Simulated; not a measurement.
# The stack of H-CC-F chair under hBN, upper layer turned by 180° under a gate, part 3 of 3

Aim: charge, voltage and capacitance of the stack of H-CC-F chair under hBN, upper layer turned by 180° in a field-effect set-up.

Plane-wave DFT, LDA, built-in PAW.

So far. Step 7 (Gated layer, added electrons -2×10¹³ per cm²): Against the uncharged case this takes -2.47 V.

## 8. Gated layer, added electrons 6×10¹³ per cm²

Input file input.yaml:

```yaml
crystal:
  lattice:
    - [2.5074300408, 0.0, 0.0]
    - [-1.2537150204, 2.1714981135, 0.0]
    - [0.0, 0.0, 41.1510833254]
  atoms:
    - { symbol: F, position: [0.6666666667, 0.3333333333, 0.4337674384] }
    - { symbol: C, position: [0.6666666667, 0.3333333333, 0.4667161356] }
    - { symbol: C, position: [0.3333333333, 0.6666666667, 0.4782333327] }
    - { symbol: H, position: [0.3333333333, 0.6666666667, 0.5052133077] }
    - { symbol: "N", position: [0.6666666667, 0.3333333333, 0.5662325616] }
    - { symbol: B, position: [0.0, 0.0, 0.5661768761] }
  periodic: [true, true, false]
  symmetry: { detect: true }
total_charge: -0.032669
kpoints:
  mp_grid: { grid: [48, 48, 1] }
  band_path:
    path: [[0, 0, 0], [0.5, 0, 0], [0.33333333, 0.33333333, 0], [0, 0, 0]]
    npoints: 16
hamiltonian:
  xc: lda
scf:
  occupations: { method: fermi_dirac, width: 0.05 }
  convergence: { dr2_threshold: 1.0e-10 }
output:
  forces: true
  eigenvalues: true
  dos: { projected: true, e_range: [-3, 3], de: 0.01 }
  write_potential: true
  write_density: true
  volumetric_format: npy
  elf: true
external_charges:
  - { charge: 0, barrier: 10, axis: 3, height: 25.801, sigma: 0.25 }
  - { charge: 0.032669, axis: 3, height: 27.301, sigma: 0.33 }
```

On the command line:

```console
dft run input.yaml --threads 4 --pin off --max-ram 6144MiB --backend cpu --events-out ev --progress --plain --runs-dir out
```

Numbers of over 12 decimals in the logs are rounded to 6 here.

The log of the run:

```text
[...]
Crystal: 6 atoms, lattice volume = 224.063 Å³
Basis set: ecut = 420 eV, 4379 PW (Γ)
Bands: 19, of which v1, the nominal top of the filled ones, is band 12 counted from 1 (11 counted from 0)
Symmetry: 6 space group operations
[...]
k-points: 217 of 2304 (time reversal used)
[...]
--- Band table (eV; the first three rows and the last of 217) ---
  k-point 0: bands = [... 8 lower, -7.5397, -7.5397, -4.3203, -4.3203, -1.6254, 0.4519, 3.3916, 3.8777, ... 3 higher]
  k-point 1: bands = [... 8 lower, -7.5632, -7.5492, -4.3577, -4.3348, -1.6098, 0.4656, 3.3929, 3.8909, ... 3 higher]
  k-point 2: bands = [... 8 lower, -7.6333, -7.5777, -4.4666, -4.3775, -1.5638, 0.5052, 3.3932, 3.9282, ... 3 higher]
  k-point 216: bands = [... 8 lower, -10.4755, -8.0555, -7.0901, -6.9809, -2.5915, 3.7225, 3.7507, 4.0744, ... 3 higher]
[key lines of the parts left out:]
SCF converged after 17 iterations
Free energy (F): -1820.899377 eV
Fermi energy:    -2.566120 eV
```

Wall time 55 s (4 threads of Arm Neoverse V2, shared host); peak memory 1.1 GiB.

Running mean over a fixed 2.7 Å (it still follows the layers) of the planar mean; beyond a gate it holds the 10 eV model barrier. Table of electron's electrostatic potential energy less the Fermi level by z:

```
z (Å)  electron's electrostatic potential energy less the Fermi level (eV)
  5.0                                                                 6.77
  7.5                                                                 6.77
 10.0                                                                 6.77
 12.5                                                                 6.77
 15.0                                                                 6.77
 17.5                                                                0.155
 20.0                                                                -9.63
 22.5                                                                -8.70
 25.0                                                                0.469
 27.5                                                                 8.61
 30.0                                                                 8.36
 32.5                                                                 8.36
 35.0                                                                 8.36
 37.5                                                                 8.36
```

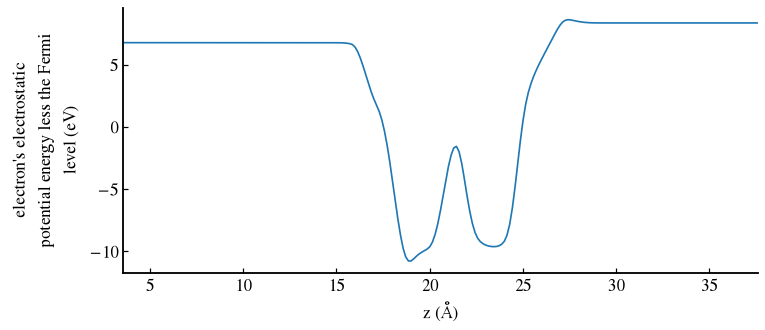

Electron's electrostatic potential energy less the Fermi level against z.

Against the uncharged case this takes +4.10 V.

## 9. Gated layer, added electrons -6×10¹³ per cm²

input.yaml, as its differences from that of step 8:

```diff
@@ -14,3 +14,3 @@
   symmetry: { detect: true }
-total_charge: -0.032669
+total_charge: 0.032669
 kpoints:
@@ -35,2 +35,2 @@
   - { charge: 0, barrier: 10, axis: 3, height: 25.801, sigma: 0.25 }
-  - { charge: 0.032669, axis: 3, height: 27.301, sigma: 0.33 }
+  - { charge: -0.032669, axis: 3, height: 27.301, sigma: 0.33 }
```

The log of the run:

```text
[...]
Crystal: 6 atoms, lattice volume = 224.063 Å³
Basis set: ecut = 420 eV, 4379 PW (Γ)
Bands: 18, of which v1, the nominal top of the filled ones, is band 12 counted from 1 (11 counted from 0)
Symmetry: 6 space group operations
[...]
k-points: 217 of 2304 (time reversal used)
[...]
--- Band table (eV; the first three rows and the last of 217) ---
  k-point 0: bands = [... 8 lower, -10.8575, -10.8575, -8.2740, -8.2740, -4.5692, -1.4044, -0.0475, -0.0475, ... 2 higher]
  k-point 1: bands = [... 8 lower, -10.8931, -10.8745, -8.3117, -8.2887, -4.5522, -1.3890, -0.0776, -0.0135, ... 2 higher]
  k-point 2: bands = [... 8 lower, -10.9991, -10.9249, -8.4217, -8.3320, -4.5026, -1.3447, -0.1059, 0.0659, ... 2 higher]
  k-point 216: bands = [... 8 lower, -14.3242, -12.0450, -10.9136, -9.5200, -5.0423, -0.0462, 0.1438, 1.0107, ... 2 higher]
[key lines of the parts left out:]
SCF converged after 13 iterations
Free energy (F): -1820.712961 eV
Fermi energy:    -8.373562 eV
```

Elapsed: 49 s, on 4 threads; peak memory 1.1 GiB.

Against the uncharged case this takes -5.71 V.

## 10. The series together

This step: plane-wave DFT, LDA, built-in PAW; charging by gates.

The potential behind each gate is read from every run and counted from the uncharged case.

Voltage on the gate against the layer's Fermi level, from the uncharged case. Table of gate voltage by added electrons:

```
added electrons (10¹³ per cm²)  gate voltage (V)
                         -6.00             -5.71
                         -2.00             -2.47
                         -0.50             -1.21
                          0.00                 0
                          0.50              1.08
                          2.00              1.95
                          6.00              4.10
```

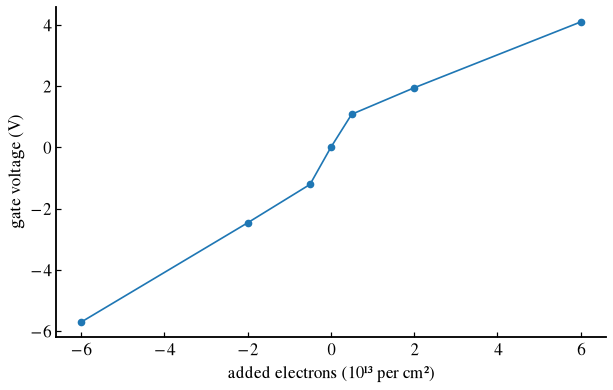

Gate voltage, plotted against added electrons.

Charge step over voltage step between neighbouring densities. The total capacitance by added electrons:

```
added electrons (10¹³ per cm²)  total capacitance (µF/cm²)
                         -4.00                        1.97
                         -1.25                        1.91
                         -0.25                       0.662
                          0.25                       0.741
                          1.25                        2.78
                          4.00                        2.98
```

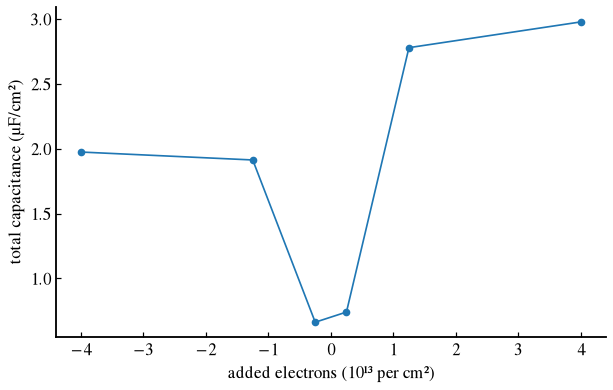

Total capacitance against added electrons.

Work function of the face away from the gate. Work function of the far face against added electrons:

```
added electrons (1e13 /cm²)  work function of the far face (eV)
                      -6.00                                8.58
                      -2.00                                8.51
                      -0.50                                8.44
                       0.00                                7.63
                       0.50                                6.82
                       2.00                                6.77
                       6.00                                6.77
```

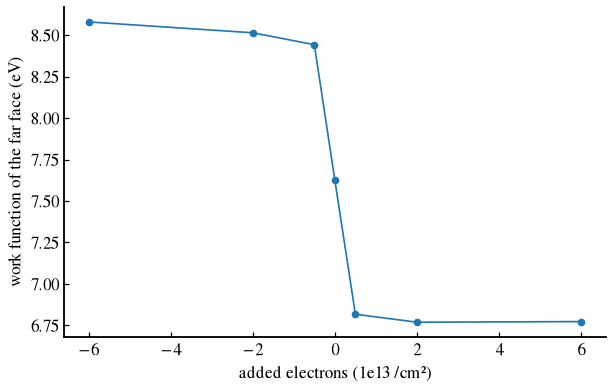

Work function of the far face, plotted against added electrons.

By hand: 10¹³ electrons per cm² are 0.001 e/Å², which by Gauss's law end a field of 0.181 V/Å. At 6×10¹³ holes per cm² the field towards a gate is 1.086 V/Å, which over the 4 Å from the outer atoms would drop 4.34 V; the run needs 5.71 V.

## 11. A changed input

This step: plane-wave DFT, LDA, built-in PAW.

An input spoilt on purpose, to show how the run answers: it repeats the earlier run at 0.5 × 10¹³ added electrons per cm² with scf.occupations from method: fermi_dirac, width: 0.05 to method: gaussian, width: 1.0, and scf.max_iter set to 75.

input.yaml, the sections that differ from step 9:

```yaml
total_charge: -0.002722
kpoints:
  mp_grid: { grid: [48, 48, 1] }
scf:
  occupations: { method: gaussian, width: 1.0 }
  convergence: { dr2_threshold: 1.0e-10 }
  max_iter: 75
output:
  forces: true
  eigenvalues: true
  write_potential: true
  write_density: true
  volumetric_format: npy
external_charges:
  - { charge: 0, barrier: 10, axis: 3, height: 25.801, sigma: 0.25 }
  - { charge: 0.002722, axis: 3, height: 27.301, sigma: 0.33 }
# crystal, hamiltonian: as in step 9
```

The log of the run:

```text
band count auto-derived: 23 (N_el = 24.0; filled up to band 13; 19 by the electrons, moments and atoms)
[...]
Crystal: 6 atoms, lattice volume = 224.063 Å³
Basis set: ecut = 420 eV, 4379 PW (Γ)
Bands: 23, of which v1, the nominal top of the filled ones, is band 12 counted from 1 (11 counted from 0)
Symmetry: 6 space group operations
[...]
k-points: 217 of 2304 (time reversal used)
[...]
SCF iter   1: F=—  HF=-1824.216941 eV  |F-HF|=—  |Δ(HF+E_count)|=         —  Δρ=6.74e-2  dr2=9.06e0  ethr=3.10e-3  ⟨swp⟩=10.7  Hψ=45940  notcnv=0
[...]
SCF iter  12: F=-1820.911023 eV  HF=-1820.911023 eV  |F-HF|=2.16e-11  |Δ(HF+E_count)|=   2.02e-9  Δρ=1.16e-7  dr2=5.19e-11  ethr=1.00e-12  ⟨swp⟩=26.8  Hψ=64187  notcnv=0
SCF 1 converged in 12 iterations: F = -1820.911023 eV  dr2 = 5.19e-11
  Residual-converged pass: ⟨swp⟩=1.0  Hψ=5865  notcnv=0  max |occ|·‖R‖ = 7.1e-9 eV (tolerance 1.0e-8 eV)  dr2=5.19e-11  dr2_onsite=9.60e-13  max |Δocc| = 6.2e-13
[...]
SCF converged after 12 iterations
Free energy (F): -1820.911023 eV
[...]
Internal energy: -1820.876124 eV  (E = F + TS)
E sigma→0 (E₀):  -1820.893573 eV
Entropy (-TS):   -0.034899 eV (-5.817 meV/atom)
Fermi energy:    -4.996441 eV
[...]
--- Forces (eV/Å), atoms and charges each counted from 1 ---
  atom   1  F      0.00000000    -0.00000000    -0.02121675
  atom   2  C      0.00000000     0.00000000    -0.02231585
  atom   3  C      0.00000000    -0.00000000     0.05328217
  atom   4  H      0.00000000     0.00000000    -0.00710386
  atom   5  N      0.00000000    -0.00000000    -0.03158022
  atom   6  B      0.00000000     0.00000000    -0.02471219
  external charge   1     0.00000000     0.00000000     0.05324562
  external charge   2     0.00000000     0.00000000    -0.00012271
  max |Σ_I F_I| component, the external charges' with the atoms': 5.24e-4 eV/Å
--- Band table (eV; the first three rows and the last of 217) ---
  k-point 0: bands = [... 8 lower, -9.2238, -9.2238, -5.9930, -5.9930, -2.8612, -0.4164, 1.9042, 2.2145, ... 7 higher]
  k-point 1: bands = [... 8 lower, -9.2467, -9.2332, -6.0305, -6.0076, -2.8451, -0.4021, 1.8987, 2.2318, ... 7 higher]
  k-point 2: bands = [... 8 lower, -9.3153, -9.2614, -6.1398, -6.0505, -2.7978, -0.3608, 1.8823, 2.2784, ... 7 higher]
  k-point 216: bands = [... 8 lower, -12.1195, -9.7410, -8.6503, -8.3019, -3.8107, 2.1247, 2.1736, 2.6986, ... 7 higher]
```

Run time: 50 s. Hardware: 4 threads; peak memory 1.2 GiB; 3.3 min of CPU time.

```
                                                                                quantity  this run  earlier run  difference
potential beyond the upper barrier and gate, less the barrier, from the Fermi level (eV)     2.478        1.375         1.1
```

It moves by +1.1 eV.

The fault (a smearing of electronvolts) shows in the results, which are not taken further.

## 12. The same run with other settings: scf.mixing.preconditioner = "resta"

Another changed input: it repeats the earlier run at 0.5 × 10¹³ added electrons per cm² with scf.mixing.preconditioner to resta.

input.yaml, as its differences from that of step 11:

```diff
@@ -20,5 +20,5 @@
 scf:
-  occupations: { method: gaussian, width: 1.0 }
+  occupations: { method: fermi_dirac, width: 0.05 }
   convergence: { dr2_threshold: 1.0e-10 }
-  max_iter: 75
+  mixing: { preconditioner: resta }
 output:
```

The log of the run:

```text
[...]
Crystal: 6 atoms, lattice volume = 224.063 Å³
Basis set: ecut = 420 eV, 4379 PW (Γ)
Bands: 19, of which v1, the nominal top of the filled ones, is band 12 counted from 1 (11 counted from 0)
Symmetry: 6 space group operations
[...]
k-points: 217 of 2304 (time reversal used)
[...]
SCF iter   1: F=—  HF=-1824.212584 eV  |F-HF|=—  |Δ(HF+E_count)|=         —  Δρ=6.74e-2  dr2=9.06e0  ethr=3.10e-3  ⟨swp⟩=14.7  Hψ=43564  notcnv=0  defer=1
[...]
SCF iter  12: F=-1820.900946 eV  HF=-1820.900946 eV  |F-HF|=4.43e-11  |Δ(HF+E_count)|=  5.57e-11  Δρ=9.47e-8  dr2=1.70e-11  ethr=1.00e-12  ⟨swp⟩=26.1  Hψ=43829  notcnv=0
SCF 1 converged in 12 iterations: F = -1820.900946 eV  dr2 = 1.70e-11
[...]
SCF converged after 12 iterations
Free energy (F): -1820.900946 eV
[...]
Internal energy: -1820.900292 eV  (E = F + TS)
E sigma→0 (E₀):  -1820.900619 eV
Entropy (-TS):   -0.000653 eV (-0.109 meV/atom)
Fermi energy:    -4.096585 eV
[...]
--- Forces (eV/Å), atoms and charges each counted from 1 ---
  atom   1  F     -0.00000000    -0.00000000    -0.00150659
  atom   2  C      0.00000000     0.00000000     0.00026930
  atom   3  C      0.00000000    -0.00000000    -0.00013373
  atom   4  H     -0.00000000     0.00000000     0.00032541
  atom   5  N      0.00000000    -0.00000000     0.00434548
  atom   6  B     -0.00000000     0.00000000    -0.05703434
  external charge   1     0.00000000     0.00000000     0.05332976
  external charge   2     0.00000000     0.00000000    -0.00012271
  max |Σ_I F_I| component, the external charges' with the atoms': 5.27e-4 eV/Å
--- Band table (eV; the first three rows and the last of 217) ---
  k-point 0: bands = [... 8 lower, -9.0261, -9.0261, -5.8070, -5.8070, -2.8760, -0.5077, 1.9834, 2.3907, ... 3 higher]
  k-point 1: bands = [... 8 lower, -9.0495, -9.0356, -5.8444, -5.8215, -2.8601, -0.4939, 1.9814, 2.4054, ... 3 higher]
  k-point 2: bands = [... 8 lower, -9.1195, -9.0640, -5.9533, -5.8642, -2.8135, -0.4540, 1.9731, 2.4465, ... 3 higher]
  k-point 216: bands = [... 8 lower, -11.9629, -9.5418, -8.4778, -8.4676, -3.9833, 2.2616, 2.2651, 2.6610, ... 3 higher]
```

Elapsed: 44 s, on 4 threads; peak memory 1.1 GiB.

Numbers from this step:

```yaml
energy_at_zero_smearing: -1820.9006 eV
potential_beyond_the_upper_barrier_and_gate_less_the_barrier_from_the_fermi_level: 1.375 eV
```

Force by atom:

```
atom  x (eV/Å)  y (eV/Å)  z (eV/Å)    size
  F1    0.0000    0.0000   -0.0015  0.0015
  C2    0.0000    0.0000    0.0003  0.0003
  C3    0.0000    0.0000   -0.0001  0.0001
  H4    0.0000    0.0000    0.0003  0.0003
  N5    0.0000    0.0000    0.0043  0.0043
  B6    0.0000    0.0000   -0.0570  0.0570
```

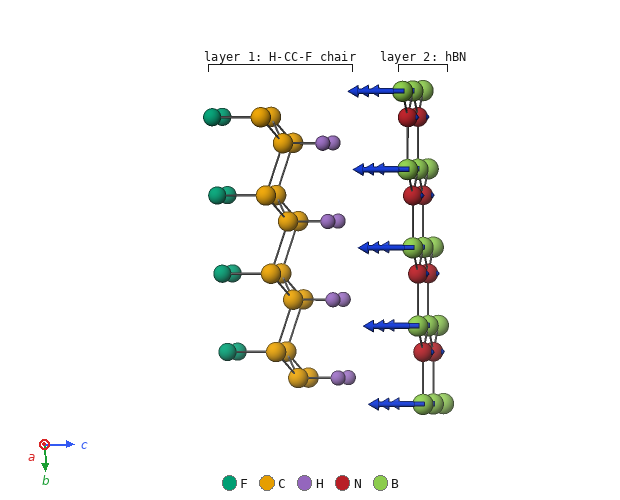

Force as arrows, the longest 0.0570 eV/Å. Bonds to atoms that aren't drawn are left out. 2×4×1 cells are drawn. Some periodic images of atoms are drawn too.

```
                                                                                quantity  this run  earlier run  difference
potential beyond the upper barrier and gate, less the barrier, from the Fermi level (eV)     1.375        1.375           0
```

Nothing in the table moves by 0.01 in its unit. The run took 12 SCF cycles against 16.

## 13. Results

```
gap with uncharged gates                    : 1.83 eV
gate voltage at 6×10¹³ holes per cm²        : -5.71 V
gate voltage at 6×10¹³ electrons per cm²    : +4.10 V
total capacitance near 4×10¹³ holes per cm² : 1.97 µF/cm²
```

Putting 6×10¹³ holes per cm² on the layer takes -5.71 V on the gate; how far the Fermi level moves against the bands is taken for single layers without spin and with an even electron count alone. Between the first holes and the first electrons the voltage runs over 2.29 V: the drop across the plates for that charge, plus the way of the Fermi level through the region of the 1.83 eV gap. The zero of the voltage lies where the smearing puts the uncharged Fermi level. Plates 4 Å apart would give 2.21 µF/cm² in vacuum; the computed total runs from 0.66 to 2.98 µF/cm². A value over that of the plates means that the screening charge has its centre outside the outer atoms; a low density of states works the other way. Few carriers sample few k-points, so the slopes at the lowest densities depend on the mesh and on the temperature. The gates are charged sheets behind model barriers, not atoms.

[Logs are printed without paths, hosts, clocks, repeated set-up lines and the standing remarks that a program may print on its own settings, such as how far it seeks lower states.]

[Hosts, paths, dates, database ids (printed as entryN), source tags and the programs' standing remarks are cut or masked in the printed files.]

[Maps of the electrostatic potential energy from the program leave out the sawtooth potential of an applied field or a dipole correction, so their vacuum need not be flat; planar profiles and work functions include it.]
